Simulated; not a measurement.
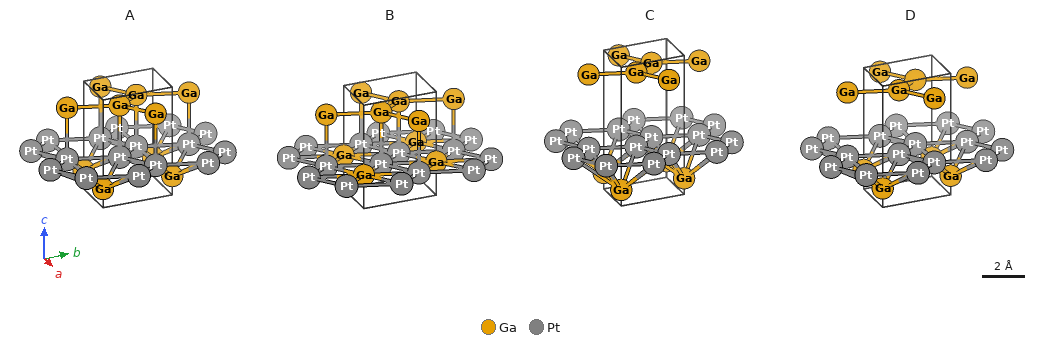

4 geometries from one relaxation of solid Ga3Pt2 (a generated structure, set up in P6mm) (coarse preliminary run), in shuffled order. Style: ball-and-stick. Shown: the cell of the calculation, slightly off an axis.

All numbers below come from an electronic-structure code, DFT PBE, scalar-relativistic, plane waves, PAW. Settings: plane-wave cutoff 420 eV; k-point mesh 6 × 6 × 4; occupations gaussian; smearing width 0.1 eV; no spin polarisation; cell and atoms relaxed; force threshold 0.04 eV/Å; at most 70 steps.

Order the frames from highest to lowest energy.

C, D, A, B. They are steps 0, 3, 5, 14, at +674 meV per atom, +253 meV per atom, +142 meV per atom relative to the last. The largest move relative to the cell is that of a Ga atom, 1.06 Å along +c. By element the largest moves are Ga 1.06 Å, Pt 0.18 Å. The drawn cell changes as follows: a = b 4.074 → 4.690 Å (+15.1 %), c 6.829 → 5.088 Å (−25.5 %); the volume changes by −1.2 %. Some distances before and after: Ga–Pt 3.648 → 2.544 Å, Ga–Pt 3.182 → 2.544 Å, Pt–Pt 2.352 → 2.708 Å, Ga–Ga 2.352 → 2.708 Å. New bonds form, among them: Ga–Pt (3.18 → 2.54 Å), Ga–Pt (3.65 → 2.54 Å). Among the angles between lasting bonds that change: Pt–Ga–Pt 109.4° → 180.0°, Ga–Pt–Pt 144.7° → 180.0°, Ga–Pt–Ga 89.9° → 120.0°. The space group (tolerance 0.01 Å) goes from P6mm (No. 183) to P6/mmm (No. 191). The energy falls by 674 meV per atom in 12 accepted moves (14 points after the start). Largest force component: 1.6 eV/Å at the start, 0.00047 eV/Å at the end. Pressure: 16.46 GPa at the start and 0.06 GPa at the end. The SCF was repeated twice at an unchanged geometry on a basis and grid sized afresh for the cell, which shifted the energy by 7.9 meV per atom at most.

Cost: the PBE cell relaxation behind this (5 atoms in its input) needed 2.9 min of wall time on one thread of Intel Xeon Platinum 8259CL (Skylake/Cascade Lake), with a peak memory of 0.44 GiB. The command was `dft run input.yaml --threads 1 --pin off --max-ram 2560MiB --backend cpu --events-out ev --progress --plain --runs-dir out`. The host was shared with other jobs. The program was a development build.
